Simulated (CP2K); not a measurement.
# PBE/DZVP-MOLOPT-SR-GTH (core potential) run of CF2 (SMILES F[C]F)

Aim: the energy change on altering one bond length of CF2 at PBE/DZVP-MOLOPT-SR-GTH (core potential), from 2 runs. 

Program for the calculation: CP2K 2026.2.

2 further runs of the same task are left out: 2 set aside as unsound or not needed.

## (1) The molecule

CF2 has 3 atoms, charge 0, and is taken as a singlet. As SMILES, `F[C]F`. The coordinates come from a PBE0-D4/def2-TZVP relaxation.

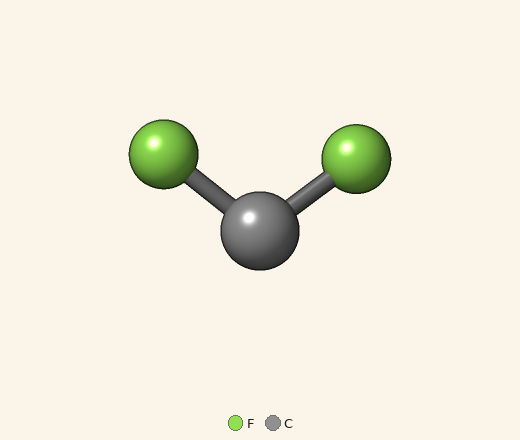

Viewed from a chosen angle; fluorine green, carbon grey.

## (2) A single-point energy at PBE/DZVP-MOLOPT-SR-GTH (core potential)

molecule.inp

```
&GLOBAL
 PROJECT_NAME molecule
 RUN_TYPE ENERGY
 PRINT_LEVEL MEDIUM
&END

&FORCE_EVAL
 METHOD QUICKSTEP
 &DFT
  BASIS_SET_FILE_NAME BASIS_MOLOPT
  POTENTIAL_FILE_NAME GTH_POTENTIALS
  &QS
   METHOD GPW
   EPS_DEFAULT 1.0E-10
  &END
  ! real-space grids
  &MGRID
   CUTOFF 400
   REL_CUTOFF 50
   NGRIDS 4
  &END
  ! no periodic images
  &POISSON
   PERIODIC NONE
   POISSON_SOLVER MULTIPOLE
  &END
  ! self-consistent field
  &SCF
   SCF_GUESS ATOMIC
   EPS_SCF 1.0E-06
   MAX_SCF 80
   ADDED_MOS 5
   &DIAGONALIZATION
    ALGORITHM STANDARD
   &END
   &MIXING
    METHOD PULAY_MIXING
    ALPHA 0.4
    NBUFFER 4
   &END
  &END
  ! functional
  &XC
   &XC_FUNCTIONAL PBE
   &END
  &END
  ! extra output
  &PRINT
   &MOMENTS
    PERIODIC F
    REFERENCE COM
    MAX_MOMENT 1
   &END
   &MO ON
    ENERGIES T
    OCCUPATION_NUMBERS T
    NDIGITS 6
    &EACH
     QS_SCF 0
    &END
    ADD_LAST NUMERIC
   &END
   &HIRSHFELD OFF
   &END
  &END
 &END
 &SUBSYS
  &CELL
   ABC 8.1 8.6 7.7
   PERIODIC NONE
  &END
  &COORD
   UNIT bohr
   F      0.5977393     1.8356989     0.5321469
   C      0.7225179    -0.6019156     0.3309855
   F     -1.3202383    -1.2337833    -0.8631324
  &END
  &TOPOLOGY
   &CENTER_COORDINATES
   &END
  &END
  &KIND F
   BASIS_SET DZVP-MOLOPT-SR-GTH-q7
   POTENTIAL GTH-PBE-q7
  &END
  &KIND C
   BASIS_SET DZVP-MOLOPT-SR-GTH-q4
   POTENTIAL GTH-PBE-q4
  &END
 &END
&END
```

Run with:

```bash
$ OMP_NUM_THREADS=1 cp2k.psmp -i molecule.inp > molecule.out 2>&1
```

Log (excerpt; [...] marks lines left out):

```text
CP2K| version string:                                       CP2K version 2026.2
[...]
 GLOBAL| Method name                                                        CP2K
[...]
 GLOBAL| Run type                                                         ENERGY
[...]
 DFT| Spin restricted Kohn-Sham (RKS) calculation                            RKS
 DFT| Multiplicity                                                             1
[...]
 DFT| Charge                                                                   0
[...]
 FUNCTIONAL| PBE:
 QS| Method:                                                                 GPW
[...]
 QS| Density cutoff [a.u.]:                                                200.0
[...]
 QS| Relative density cutoff [a.u.]:                                        25.0
[...]
                             - Atoms:                                          3
[...]
                             - Spherical basis functions:                     39
[...]
 Number of electrons:                                                         18
[...]
     1 NoMix/Diag. 0.40E+00    0.5     0.66644888       -54.1090186638 -5.41E+01
[...]
    18 Pulay/Diag. 0.40E+00    0.5     0.00000053       -54.0621707357  3.96E-06
  *** SCF run converged in    18 steps ***
[...]
  Overlap energy of the core charge distribution:               0.00000002302988
  Self energy of the core charge distribution:               -141.95987337149091
  Core Hamiltonian energy:                                     40.24089757514189
  Hartree energy:                                              58.62192094862269
  Exchange-correlation energy:                                -10.96511591100779
  Total energy:                                               -54.06217073570422
[...]
                     Mulliken Population Analysis
 #  Atom  Element  Kind  Atomic population                           Net charge
       1     F        1          7.148521                             -0.148521
       2     C        2          3.702960                              0.297040
       3     F        1          7.148519                             -0.148519
 # Total charge                             18.000000                  0.000000
[...]
  Dipole moment [Debye]
    X= -0.5150193E+00 Y=  0.4280198E+00 Z= -0.2363250E+00  Total=      0.7101375
 ENERGY| Total FORCE_EVAL ( QS ) energy [hartree]            -54.062170735704221
[...]
```

Run time: 9.6 s. Hardware: 1 thread of Arm Neoverse V2, shared host; peak memory 0.65 GiB.

## (3) The distorted shape, same level

mol.inp

```
&GLOBAL
   PROJECT mol
   RUN_TYPE ENERGY
   PRINT_LEVEL MEDIUM
&END

&FORCE_EVAL
   METHOD QS
   &DFT
      BASIS_SET_FILE_NAME BASIS_MOLOPT
      POTENTIAL_FILE_NAME GTH_POTENTIALS
      ! Quickstep
      &QS
         METHOD GPW
         EPS_DEFAULT 1.0E-10
      &END
      ! real-space grids
      &MGRID
         CUTOFF 400
         REL_CUTOFF 50
         NGRIDS 4
      &END
      &POISSON
         PERIODIC NONE
         POISSON_SOLVER MULTIPOLE
      &END
      &SCF
         SCF_GUESS ATOMIC
         EPS_SCF 1.0E-06
         MAX_SCF 100
         ADDED_MOS 5
         &DIAGONALIZATION
            ALGORITHM STANDARD
         &END
         &MIXING
            METHOD BROYDEN_MIXING
            ALPHA 0.3
            NBUFFER 8
         &END
      &END
      ! functional
      &XC
         &XC_FUNCTIONAL PBE
         &END
      &END
      ! extra output
      &PRINT
         &MOMENTS
            PERIODIC F
            REFERENCE COM
            MAX_MOMENT 1
         &END
         &MO ON
            ENERGIES T
            OCCUPATION_NUMBERS T
            NDIGITS 6
            &EACH
               QS_SCF 0
            &END
            ADD_LAST NUMERIC
         &END
         &HIRSHFELD OFF
         &END
      &END
   &END
   ! structure
   &SUBSYS
      ! vacuum box
      &CELL
         ABC 8.6 8.8 8.1
         PERIODIC NONE
      &END
      &COORD
         F      0.856799     1.138595     0.597549
         C      0.922829    -0.151335     0.491099
         F     -0.698640    -0.652890    -0.456750
      &END
      &TOPOLOGY
         &CENTER_COORDINATES
         &END
      &END
      &KIND F
         BASIS_SET DZVP-MOLOPT-SR-GTH-q7
         POTENTIAL GTH-PBE-q7
      &END
      &KIND C
         BASIS_SET DZVP-MOLOPT-SR-GTH-q4
         POTENTIAL GTH-PBE-q4
      &END
   &END
&END
```

Run with:

```bash
$ OMP_NUM_THREADS=1 cp2k.psmp -i mol.inp > mol.out 2>&1
```

Log (excerpt; [...] marks lines left out):

```text
CP2K| version string:                                       CP2K version 2026.2
[...]
 GLOBAL| Method name                                                        CP2K
[...]
 GLOBAL| Run type                                                         ENERGY
[...]
 DFT| Spin restricted Kohn-Sham (RKS) calculation                            RKS
 DFT| Multiplicity                                                             1
[...]
 DFT| Charge                                                                   0
[...]
 FUNCTIONAL| PBE:
 QS| Method:                                                                 GPW
[...]
 QS| Density cutoff [a.u.]:                                                200.0
[...]
 QS| Relative density cutoff [a.u.]:                                        25.0
[...]
                             - Atoms:                                          3
[...]
                             - Spherical basis functions:                     39
[...]
 Number of electrons:                                                         18
[...]
     1 NoMix/Diag. 0.30E+00    0.5     0.58372928       -53.8558282329 -5.39E+01
[...]
    19 Broy./Diag. 0.30E+00    0.6     0.00000051       -53.9966870932  6.05E-06
  *** SCF run converged in    19 steps ***
[...]
  Overlap energy of the core charge distribution:               0.00000001151547
  Self energy of the core charge distribution:               -141.95987337149091
  Core Hamiltonian energy:                                     39.51799345677397
  Hartree energy:                                              59.20401989865808
  Exchange-correlation energy:                                -10.75882708869479
  Total energy:                                               -53.99668709323821
[...]
                     Mulliken Population Analysis
 #  Atom  Element  Kind  Atomic population                           Net charge
       1     F        1          7.046030                             -0.046030
       2     C        2          3.561859                              0.438141
       3     F        1          7.392111                             -0.392111
 # Total charge                             18.000000                  0.000000
[...]
  Dipole moment [Debye]
    X=  0.2423721E+01 Y=  0.1819128E+01 Z=  0.1537018E+01  Total=      3.3979512
 ENERGY| Total FORCE_EVAL ( QS ) energy [hartree]            -53.996687093238208
[...]
```

Wall time 12 s (1 thread of Arm Neoverse V2, shared host); peak memory 0.9 GiB.

## (4) Outcome

Level: PBE/DZVP-MOLOPT-SR-GTH (core potential).

```
                                                         quantity         value
                                        first shape: total energy  -54.06217 Eh
                                       first shape: dipole moment        0.71 D
                                         first shape: HOMO energy      -6.27 eV
                                         first shape: LUMO energy      -2.98 eV
                                       first shape: HOMO–LUMO gap       3.29 eV
                                    distorted shape: total energy  -53.99669 Eh
                                   distorted shape: dipole moment        3.40 D
                                     distorted shape: HOMO energy      -7.68 eV
                                     distorted shape: LUMO energy      -5.16 eV
                                   distorted shape: HOMO–LUMO gap       2.52 eV
energy change with the C2–F3 bond stretched from 1.296 to 1.944 Å      1.782 eV
```

What this shows: One bond (distorted shape) is far stretched, which a spin-restricted single reference describes badly; a broken-symmetry solution may lie lower. With the C2–F3 bond stretched from 1.296 to 1.944 Å the energy rises by 1.78 eV (41 kcal/mol). The first shape isn't relaxed at this level, so the change isn't measured from a minimum. A restricted reference can't describe the breaking bond well at this length.
